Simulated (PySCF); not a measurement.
The calculation's input:

```
{"job": {"kind": "nmr", "xc": "PBE0", "basis": "pcSseg-1"}, "charge": 0, "multiplicity": 1}
C     -2.547278    -0.233020     0.522987
N     -1.219871    -0.188266    -0.022041
C     -0.731934     1.011185    -0.685297
C      0.794081     0.819743    -0.784499
C      1.054270    -0.378713     0.106921
C      2.343801    -0.908389     0.443169
N      3.486164    -0.482578     0.095660
C     -0.150594    -0.850669     0.494018
F     -0.387343    -1.906348     1.272730
H     -2.714480    -1.206542     0.979155
H     -3.270748    -0.087221    -0.280034
H     -2.700195     0.545868     1.280105
H     -0.990172     1.897253    -0.089991
H     -1.206314     1.108642    -1.665044
H      1.099908     0.606465    -1.811755
H      1.337802     1.703930    -0.447430
H      2.335563    -1.783934     1.087726
H      3.458580     0.338912    -0.508037
```

Launched as:

```sh
OMP_NUM_THREADS=1 python probes_run.py task.json out
```

Geometry: GFN2-xTB.

Method: PBE0/pcSseg-1, SCF density, gas phase, non-relativistic in PySCF 2.14.0.

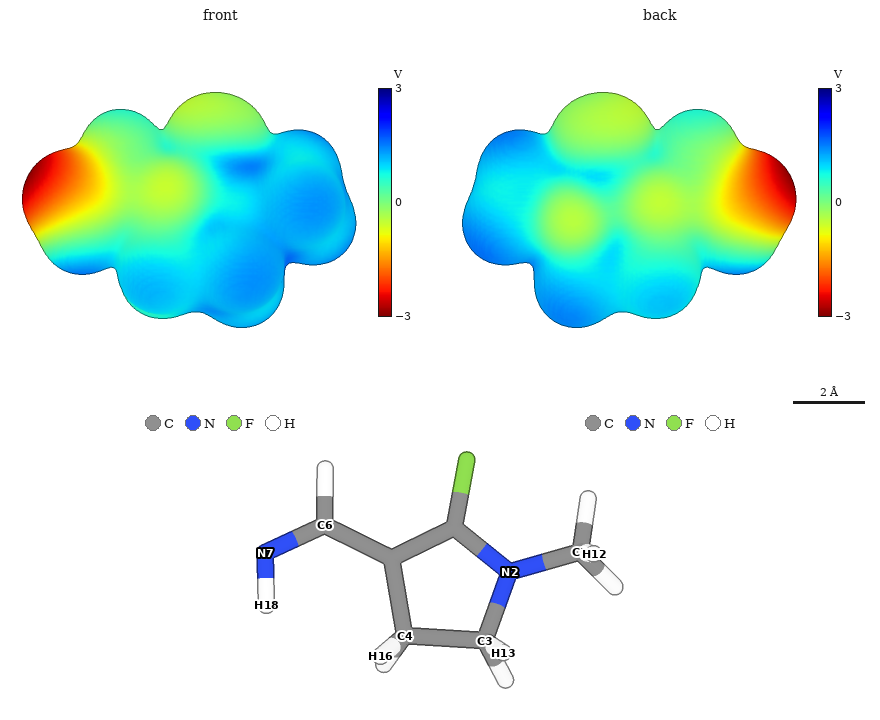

C6H9FN2 (SMILES [H]/N=C\C1=C(F)N(C)CC1). The electrostatic potential painted on the density surface at 0.004 e/bohr³, seen from the front and from behind; red is negative and blue positive. The bare structure is drawn below in the same view.

> Where is the surface potential most negative and most positive?

The most negative region (about −2.8 V) lies over N7, the most positive (about +1.5 V) over C1, C3, H11 and H18. N7 is a likely acceptor of a hydrogen bond.

Time and hardware: the PBE0/pcSseg-1 NMR shielding run behind this (18 atoms in its input) took 32 s (wall time) on one thread of Arm Neoverse V2, with a peak memory of 0.96 GiB. The host was shared, so the time is rough.
